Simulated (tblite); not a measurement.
# Frequency calculation, with input and output: C5H7ClGeNO2 (charge −1)

The run: frequency calculation of C5H7ClGeNO2, charge −1. Method and program: GFN2-xTB harmonic vibrations, gas phase (tblite 0.8.0).

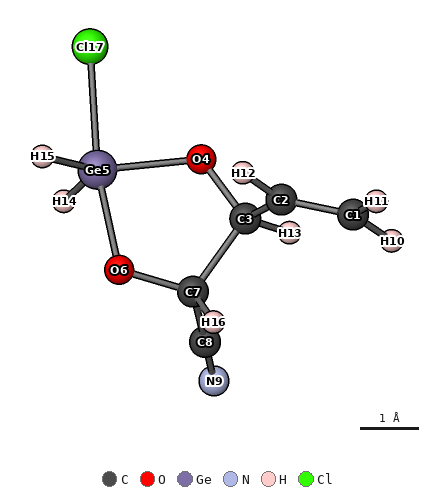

Fig. 1: The structure as given in the input (ball-and-stick view, seen at a tilt; atoms are numbered from 1 in the order of the input). Sticks mark near contacts. Bond lengths as drawn: Cl–Ge 2.25 Å, C–C 1.32 to 1.59 Å, C–H 1.08 to 1.11 Å, C–N 1.15 Å, C–O 1.35 to 1.37 Å, Ge–H 1.52 to 1.53 Å and Ge–O 1.83 to 1.97 Å.

Input file
```
{"job": {"kind": "ir", "xc": "GFN2-xTB", "basis": "xTB"}, "charge": -1, "multiplicity": 1}
C      2.548343    -0.729248    -0.709207
C      1.596765     0.068483    -0.260330
C      0.173882     0.034719    -0.716286
O     -0.320216     1.299471    -0.925144
Ge    -1.553441     1.965434     0.249923
O     -1.298278     0.248246     1.179554
C     -0.677184    -0.682789     0.416853
C     -1.599907    -1.585738    -0.241875
N     -2.343005    -2.281518    -0.770239
H      2.354937    -1.459466    -1.479420
H      3.557374    -0.688659    -0.331533
H      1.791646     0.809440     0.504033
H      0.085818    -0.552710    -1.644479
H     -3.001868     1.715169    -0.142046
H     -1.304763     2.633759     1.598426
H      0.012381    -1.301967     1.027506
Cl    -1.400046     3.929645    -0.844523
```

The first line tells a small driver script what to run in tblite; the rest is the geometry in Å.

Launch command:
```bash
OMP_NUM_THREADS=1 python <driver script> task.json out
```

What the program printed
```
mode    cm-1     km/mol
  1      31.1      2.02
  2      54.4      0.41
  3      65.1      2.88
  4      80.0      3.64
  5     111.2      6.16
  6     150.5      2.16
  7     195.5     11.22
  8     252.7     25.46
  9     267.7      3.48
 10     278.9    155.16
 11     295.8    103.29
 12     341.0      4.57
 13     413.0     46.08
 14     442.2     58.37
 15     514.8     52.01
 16     528.1      9.31
 17     594.2     32.62
 18     659.2      4.10
 19     673.2    194.54
 20     753.1     40.84
 21     785.0    155.71
 22     851.7    322.95
 23     861.1     26.88
 24     878.8      8.36
 25     943.3     24.53
 26     974.9      6.54
 27    1015.4     20.41
 28    1104.9    164.44
 29    1115.8     45.39
 30    1145.6     69.31
 31    1209.0     18.26
 32    1228.4     10.74
 33    1255.2      1.00
 34    1291.9     16.53
 35    1317.3     42.66
 36    1421.2      2.80
 37    1705.9     18.77
 38    1725.9    172.67
 39    1804.6    592.21
 40    2376.5    240.75
 41    2733.5    136.51
 42    2835.9    100.53
 43    3059.6     24.97
 44    3081.3     39.11
 45    3102.0     84.31
ZPE 278.290  H(298)-E 312.946  G(298)-E 177.228 kJ/mol  S 455.20 J/(mol K)
```

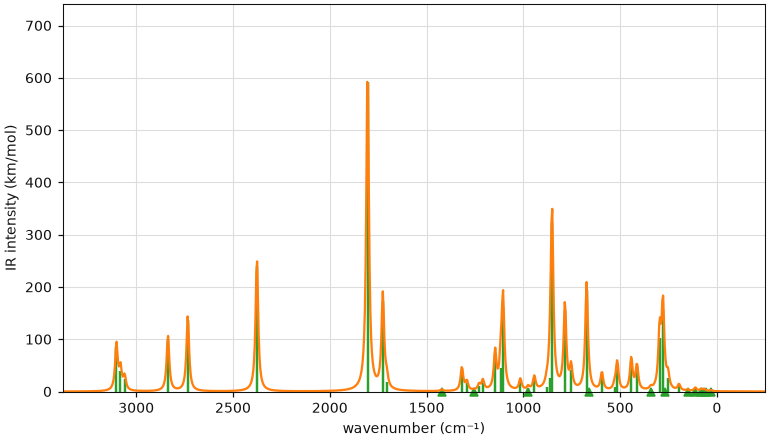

Fig. 2: Harmonic infrared spectrum, unscaled: sticks (degenerate modes added up, dark ones marked on the axis) with a Lorentzian envelope of 16 cm⁻¹ full width, scaled to the tallest stick. 45 modes from 31 to 3102 cm⁻¹, none imaginary. The strongest line is at 1805 cm⁻¹ (592 km/mol).

Results in brief

- outcome: converged
- total energy: −872.4780 eV
- zero-point energy: 66.5130 kcal/mol
- hardware: 1 CPU thread, shared host
- wall time: 0.92 s
- peak memory: 0.28 GiB

Hardware: one thread of Arm Neoverse V1. The machine was shared with other jobs.
